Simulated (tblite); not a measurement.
**Geometry relaxation, with input and output: C₃H₄BCl₂Si (part 1 of 2)**

The run: geometry relaxation of C₃H₄BCl₂Si, multiplicity 2. Method and program: GFN2-xTB geometry optimisation, gas phase (tblite 0.8.0).

It belongs to a series of runs on one base structure; here: H removed from Si.

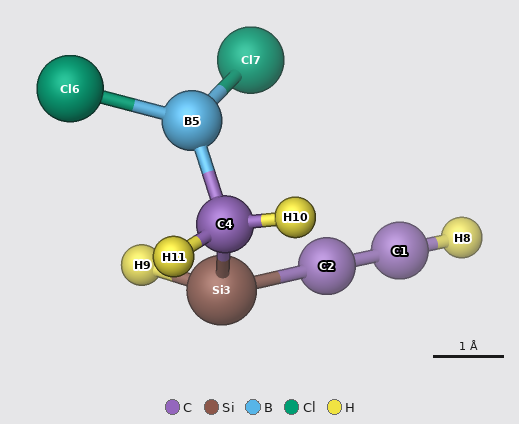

The starting structure (ball-and-stick view, seen at a tilt; atoms are numbered from 1 in the order of the input). Bond lengths as drawn: B–C 1.60 Å, B–Cl 1.85 Å, C–C 1.24 Å, C–H 1.07 to 1.11 Å, C–Si 1.80 to 1.85 Å and H–Si 1.47 Å.

**The input**
```
{"job": {"kind": "relax", "xc": "GFN2-xTB", "basis": "xTB"}, "charge": 0, "multiplicity": 2}
C      2.701000    -0.416100     1.012100
C      1.735400     0.026200     0.375500
Si     0.346400     0.668600    -0.572400
C     -0.679300    -0.753600    -1.150100
B     -1.623800    -1.161500     0.073900
Cl    -3.369200    -0.563700     0.055600
Cl    -0.819800    -1.453400     1.712800
H      3.534300    -0.774000     1.574300
H     -0.401300     1.602700     0.282200
H     -0.102300    -1.659600    -1.399500
H     -1.316000    -0.393100    -1.990600
```

The first line tells a small driver script what to run in tblite; the rest is the geometry in Å.

Machine: 1 CPU thread, shared host.

Launch command:
```bash
OMP_NUM_THREADS=1 python <driver script> task.json out
```

**Output**
```
step      E/eV     max force
  0    -555.99152    3.999
  1    -556.01752    8.691
  2    -556.35696    0.988
  3    -556.42936    0.618
  4    -556.47774    0.512
  5    -556.49050    0.394
  6    -556.51467    0.410
  7    -556.52165    0.350
  8    -556.53064    0.232
  9    -556.53416    0.225
 10    -556.53913    0.214
 11    -556.54367    0.239
 12    -556.54923    0.266
 13    -556.55488    0.225
 14    -556.56065    0.230
 15    -556.56634    0.250
 16    -556.57248    0.230
 17    -556.57821    0.208
 18    -556.58252    0.170
 19    -556.58589    0.200
 20    -556.58883    0.138
 21    -556.59094    0.122
 22    -556.59234    0.091
 23    -556.59349    0.113
 24    -556.59475    0.105
 25    -556.59592    0.088
 26    -556.59679    0.098
 27    -556.59754    0.086
 28    -556.59860    0.121
 29    -556.60033    0.135
 30    -556.60235    0.145
 31    -556.60366    0.097
 32    -556.60421    0.059
 33    -556.60450    0.057
 34    -556.60493    0.073
 35    -556.60577    0.115
 36    -556.60724    0.150
 37    -556.60919    0.148
 38    -556.61107    0.111
 39    -556.61275    0.106
 40    -556.61420    0.123
 41    -556.61565    0.135
 42    -556.61708    0.106
 43    -556.61825    0.161
 44    -556.61975    0.127
 45    -556.62130    0.090
 46    -556.62200    0.075
 47    -556.62263    0.058
 48    -556.62309    0.047
 49    -556.62338    0.055
 50    -556.62357    0.039
 51    -556.62371    0.028
 52    -556.62382    0.029
 53    -556.62390    0.023
 54    -556.62397    0.032
 55    -556.62408    0.035
 56    -556.62425    0.032
 57    -556.62447    0.036
 58    -556.62464    0.031
 59    -556.62475    0.032
 60    -556.62482    0.028
 61    -556.62494    0.031
 62    -556.62514    0.045
 63    -556.62537    0.046
 64    -556.62554    0.033
 65    -556.62563    0.033
 66    -556.62571    0.031
 67    -556.62586    0.043
 68    -556.62614    0.059
 69    -556.62650    0.061
 70    -556.62679    0.046
 71    -556.62694    0.032
 72    -556.62702    0.029
 73    -556.62715    0.041
 74    -556.62738    0.058
 75    -556.62772    0.062
 76    -556.62803    0.046
 77    -556.62820    0.074
 78    -556.62830    0.025
 79    -556.62836    0.021
 80    -556.62846    0.031
 81    -556.62857    0.043
 82    -556.62873    0.046
 83    -556.62890    0.033
 84    -556.62901    0.024
 85    -556.62909    0.023
 86    -556.62915    0.025
 87    -556.62924    0.033
 88    -556.62938    0.033
 89    -556.62954    0.031
 90    -556.62967    0.021
 91    -556.62975    0.024
 92    -556.62980    0.021
 93    -556.62987    0.021
 94    -556.63002    0.031
 95    -556.63024    0.042
 96    -556.63050    0.043
 97    -556.63071    0.040
 98    -556.63088    0.039
 99    -556.63104    0.036
100    -556.63124    0.043
101    -556.63149    0.047
102    -556.63169    0.024
103    -556.63176    0.069
104    -556.63183    0.034
105    -556.63184    0.012
106    -556.63184    0.002
```

**Trajectory as extended XYZ (Å, eV, eV/Å), 19 of the 107 frames kept, from step=0 to step=106**
```
11
Properties=species:S:1:pos:R:3:forces:R:3 step=0 energy=-555.99152
C     2.7010   -0.4161    1.0121   -1.8290   0.9710  -1.2910
C     1.7354    0.0262    0.3755    3.1950  -1.3090   2.0170
Si    0.3464    0.6686   -0.5724    0.0200   1.0240   0.5600
C    -0.6793   -0.7536   -1.1501   -1.9170  -1.5420  -0.2370
B    -1.6238   -1.1615    0.0739   -0.1370   1.3320   0.8110
Cl   -3.3692   -0.5637    0.0556    1.4350  -0.7020   0.1620
Cl   -0.8198   -1.4534    1.7128   -0.9270  -0.0530  -1.3420
H     3.5343   -0.7740    1.5743   -0.4620   0.1460  -0.3070
H    -0.4013    1.6027    0.2822    0.1080   0.1460  -0.2790
H    -0.1023   -1.6596   -1.3995   -0.0110   0.7180  -0.3760
H    -1.3160   -0.3931   -1.9906    0.5240  -0.7290   0.2810
11
Properties=species:S:1:pos:R:3:forces:R:3 step=6 energy=-556.51467
C     2.7231   -0.4075    1.0143    0.2570  -0.0770   0.1430
C     1.7814    0.0247    0.4013   -0.1550   0.0860  -0.0520
Si    0.3395    0.6616   -0.5318    0.2450   0.2740   0.1820
C    -0.7385   -0.7848   -1.1365   -0.1730  -0.0860  -0.1280
B    -1.6232   -1.0384    0.1135   -0.0120  -0.0520  -0.0620
Cl   -3.2962   -0.6189    0.0919   -0.1790   0.0320   0.0700
Cl   -0.9074   -1.4868    1.6259   -0.0380  -0.1870   0.1120
H     3.5351   -0.7826    1.5715   -0.0260   0.0170  -0.0660
H    -0.3963    1.6466    0.2621    0.0700   0.0990  -0.1180
H    -0.0967   -1.6075   -1.4336    0.1120  -0.0280   0.0530
H    -1.3154   -0.4840   -2.0046   -0.1020  -0.0780  -0.1350
11
Properties=species:S:1:pos:R:3:forces:R:3 step=12 energy=-556.54923
C     2.7502   -0.4004    1.0195   -0.0240   0.0010  -0.0100
C     1.7889    0.0334    0.4321   -0.0670   0.0400  -0.0150
Si    0.3591    0.6832   -0.5204   -0.1670  -0.1200   0.0440
C    -0.7586   -0.7774   -1.1444    0.0820   0.0580   0.0480
B    -1.6471   -1.0498    0.1070    0.0510   0.0170  -0.0700
Cl   -3.3237   -0.6164    0.1250   -0.0230   0.0200  -0.0110
Cl   -0.9480   -1.5651    1.6176   -0.0200  -0.1020  -0.0800
H     3.5623   -0.7926    1.5642   -0.0210   0.0380  -0.0590
H    -0.3713    1.7195    0.2198    0.1240  -0.0300  -0.1330
H    -0.0717   -1.5850   -1.4054   -0.0940   0.0650   0.0750
H    -1.3346   -0.5271   -2.0410    0.1610   0.0130   0.2110
11
Properties=species:S:1:pos:R:3:forces:R:3 step=18 energy=-556.58252
C     2.7544   -0.3846    1.0111   -0.0270   0.0010  -0.0180
C     1.7676    0.0588    0.4750    0.0620  -0.0440   0.0440
Si    0.3508    0.6728   -0.4908   -0.0550   0.0670  -0.1460
C    -0.7632   -0.7667   -1.1014    0.0400  -0.0570  -0.0180
B    -1.6919   -1.0803    0.1014    0.0190   0.0530   0.1220
Cl   -3.3567   -0.5943    0.1507    0.0540   0.0140  -0.0450
Cl   -1.0111   -1.7471    1.5572   -0.0430  -0.0940   0.0280
H     3.5879   -0.7771    1.5136    0.0830  -0.0100   0.0450
H    -0.2841    1.8356    0.0959   -0.1020   0.1170   0.0380
H    -0.0563   -1.5634   -1.3184   -0.0250  -0.1480  -0.0270
H    -1.2918   -0.5313   -2.0203   -0.0060   0.1000  -0.0220
11
Properties=species:S:1:pos:R:3:forces:R:3 step=24 energy=-556.59475
C     2.7539   -0.3831    1.0088   -0.0360   0.0380  -0.0200
C     1.7615    0.0624    0.4819    0.0500   0.0020   0.0070
Si    0.3495    0.6876   -0.4989    0.0820   0.0100   0.0650
C    -0.7523   -0.7727   -1.0884    0.0230   0.0240   0.0240
B    -1.6830   -1.0757    0.1170   -0.0460  -0.0410   0.0360
Cl   -3.3450   -0.5782    0.1429    0.0440   0.0510   0.0060
Cl   -1.0420   -1.8203    1.5517   -0.0310  -0.0260  -0.0060
H     3.6004   -0.7669    1.5045   -0.0490   0.0210  -0.0180
H    -0.2873    1.8737    0.0653   -0.0130  -0.0790  -0.0410
H    -0.0737   -1.5942   -1.3081    0.0360   0.0020  -0.0290
H    -1.2764   -0.5101   -2.0027   -0.0590  -0.0030  -0.0240
11
Properties=species:S:1:pos:R:3:forces:R:3 step=29 energy=-556.60033
C     2.7624   -0.3687    1.0082    0.0830  -0.0260   0.0430
C     1.7664    0.0794    0.4947   -0.0510   0.0490  -0.0260
Si    0.3638    0.6924   -0.4941   -0.0850  -0.0660  -0.0810
C    -0.7451   -0.7688   -1.0702   -0.0480  -0.0830  -0.0310
B    -1.6889   -1.0938    0.1278    0.0810   0.0420  -0.0870
Cl   -3.3270   -0.5356    0.1513   -0.0440   0.0610   0.0260
Cl   -1.0942   -1.9134    1.5361    0.0060  -0.0250   0.0040
H     3.6082   -0.7575    1.4944    0.0470  -0.0140   0.0440
H    -0.2886    1.8898    0.0106   -0.0310   0.0040   0.0220
H    -0.0706   -1.5937   -1.3009    0.0030   0.0510  -0.0060
H    -1.2808   -0.5077   -1.9839    0.0380   0.0060   0.0920
11
Properties=species:S:1:pos:R:3:forces:R:3 step=35 energy=-556.60577
C     2.7699   -0.3588    1.0127   -0.0540   0.0330  -0.0210
C     1.7779    0.0928    0.4900    0.0350  -0.0310   0.0250
Si    0.3629    0.6800   -0.5041   -0.0140   0.0210   0.0430
C    -0.7421   -0.7856   -1.0720    0.0190   0.0320  -0.0050
B    -1.6778   -1.0954    0.1260   -0.0610  -0.0240   0.0940
Cl   -3.3029   -0.4788    0.1634    0.0450   0.0280   0.0220
Cl   -1.1135   -1.9453    1.5322    0.0070   0.0030  -0.0550
H     3.6114   -0.7479    1.5100   -0.0020   0.0230   0.0030
H    -0.3216    1.8618    0.0063    0.0270  -0.0350  -0.0040
H    -0.0683   -1.5995   -1.3260    0.0170  -0.0480  -0.0070
H    -1.2905   -0.5009   -1.9646   -0.0190  -0.0040  -0.0960
11
Properties=species:S:1:pos:R:3:forces:R:3 step=41 energy=-556.61565
C     2.7825   -0.3195    1.0292    0.0050   0.0180   0.0200
C     1.7861    0.1165    0.5014   -0.0750  -0.0540   0.0220
Si    0.3413    0.6481   -0.4788    0.0610  -0.0400  -0.0710
C    -0.7483   -0.8162   -1.0802   -0.0120  -0.0150  -0.0390
B    -1.6872   -1.1091    0.1270    0.0650   0.0490  -0.1080
Cl   -3.2208   -0.2999    0.2555    0.0050   0.0000   0.0410
Cl   -1.1729   -2.1040    1.4477   -0.0050  -0.0260   0.0300
H     3.6321   -0.6843    1.5326   -0.0190   0.0340  -0.0250
H    -0.3423    1.8507   -0.0354   -0.0050   0.0020   0.0360
H    -0.0850   -1.6390   -1.3420    0.0020   0.0090   0.0640
H    -1.2800   -0.5208   -1.9830   -0.0230   0.0220   0.0290
11
Properties=species:S:1:pos:R:3:forces:R:3 step=47 energy=-556.62263
C     2.7797   -0.2884    1.0456   -0.0170  -0.0130  -0.0020
C     1.7650    0.0950    0.5128   -0.0160  -0.0220   0.0010
Si    0.3415    0.6249   -0.4967   -0.0150   0.0360  -0.0240
C    -0.7533   -0.8329   -1.1060    0.0010   0.0040   0.0300
B    -1.6761   -1.1003    0.1138   -0.0020  -0.0050   0.0470
Cl   -3.1457   -0.1962    0.3242   -0.0150   0.0020   0.0050
Cl   -1.1932   -2.1613    1.4018   -0.0010   0.0070  -0.0330
H     3.6362   -0.6309    1.5500    0.0190   0.0190   0.0190
H    -0.3623    1.8075   -0.0200    0.0320  -0.0190  -0.0090
H    -0.0997   -1.6684   -1.3475   -0.0080   0.0290  -0.0500
H    -1.2867   -0.5266   -2.0040    0.0230  -0.0370   0.0170
11
Properties=species:S:1:pos:R:3:forces:R:3 step=53 energy=-556.62390
C     2.7764   -0.2865    1.0483   -0.0030  -0.0010   0.0040
C     1.7568    0.0862    0.5170    0.0070   0.0000  -0.0150
Si    0.3454    0.6264   -0.5053   -0.0080   0.0020   0.0030
C    -0.7530   -0.8331   -1.1022   -0.0040   0.0050  -0.0060
B    -1.6754   -1.0994    0.1187   -0.0140  -0.0020  -0.0020
Cl   -3.1382   -0.1821    0.3390    0.0200  -0.0120   0.0010
Cl   -1.2048   -2.1837    1.3866    0.0040  -0.0060   0.0080
H     3.6390   -0.6152    1.5524   -0.0050   0.0060   0.0170
H    -0.3539    1.8101   -0.0270    0.0200  -0.0040  -0.0070
H    -0.1007   -1.6669   -1.3523    0.0020   0.0000   0.0010
H    -1.2862   -0.5334   -2.0012   -0.0200   0.0110  -0.0020
```

Timing: the GFN2-xTB geometry optimisation behind this (11 atoms in its input) took 0.66 s of wall time on one thread of Arm Neoverse V2, with a peak memory of 0.18 GiB. The machine was shared with other jobs.
